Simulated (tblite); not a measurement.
## C3F6 (charge +1): frequency calculation

- system: C3F6, charge +1, multiplicity 2, SMILES F[C](F)C(=[F+])C(F)(F)F
- method: GFN2-xTB harmonic vibrations, gas phase (tblite 0.8.0)

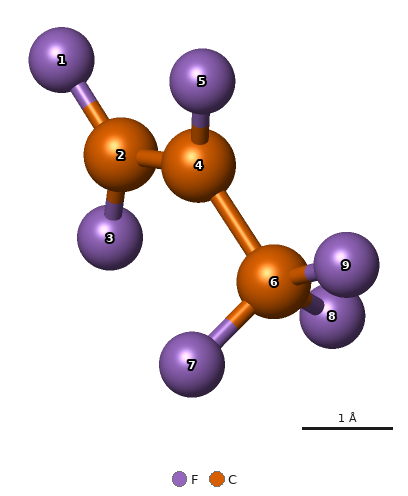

The input geometry (ball-and-stick view, seen at a tilt; atoms are numbered from 1 in the order of the input).

The input:
```
{"job": {"kind": "ir", "xc": "GFN2-xTB", "basis": "xTB"}, "charge": 1, "multiplicity": 2}
F      0.127911     2.420665    -0.940829
C     -0.294518     1.343886    -0.409294
F     -1.526007     1.352789    -0.087890
C      0.515016     0.200068    -0.255296
F      1.766533     0.261316    -0.539771
C     -0.019887    -1.139098     0.375450
F     -0.248262    -0.833128     1.657011
F     -1.146030    -1.506721    -0.188062
F      0.878707    -2.077006     0.289092
```

The first line tells a small driver script what to run in tblite; the rest is the geometry in Å.

Command:
```bash
OMP_NUM_THREADS=1 python <driver script> task.json out
```

The program's output:
```
mode    cm-1     km/mol
  1      24.3      0.17
  2      90.9      1.80
  3     106.7      5.26
  4     147.1     14.72
  5     221.0      2.80
  6     317.1      8.46
  7     334.5      4.80
  8     393.0     48.03
  9     449.3     12.49
 10     462.1     17.90
 11     540.4      1.92
 12     601.3     56.99
 13     621.7     12.01
 14     712.4     27.06
 15     942.4     77.59
 16    1034.8    107.22
 17    1085.6    261.71
 18    1181.6    149.30
 19    1307.3    288.14
 20    1391.4    258.51
 21    1486.9    274.69
ZPE 80.461  H(298)-E 105.895  G(298)-E -11.048 kJ/mol  S 392.23 J/(mol K)
```

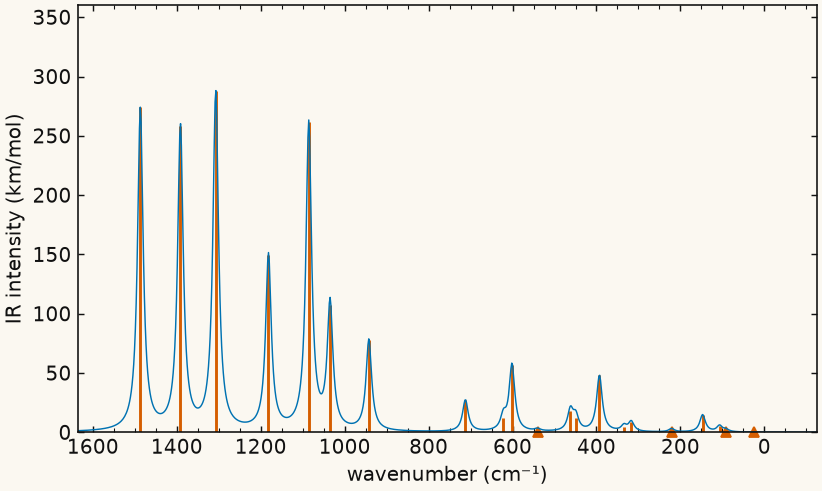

Harmonic infrared spectrum, unscaled: sticks (degenerate modes added up, dark ones marked on the axis) with a Lorentzian envelope of 16 cm⁻¹ full width, scaled to the tallest stick. 21 modes from 24 to 1487 cm⁻¹, none imaginary. The strongest line is at 1307 cm⁻¹ (288 km/mol).

Key numbers:

```tsv
quantity	value
outcome	converged
total energy	−929.2647 eV
zero-point energy	19.2310 kcal/mol
hardware	1 CPU thread, shared host
peak memory	0.43 GiB
```

Cost: the GFN2-xTB harmonic vibrations run behind this (9 atoms in its input) needed 0.19 s of wall time on one thread of Arm Neoverse V2. The machine was shared, so the time is rough.
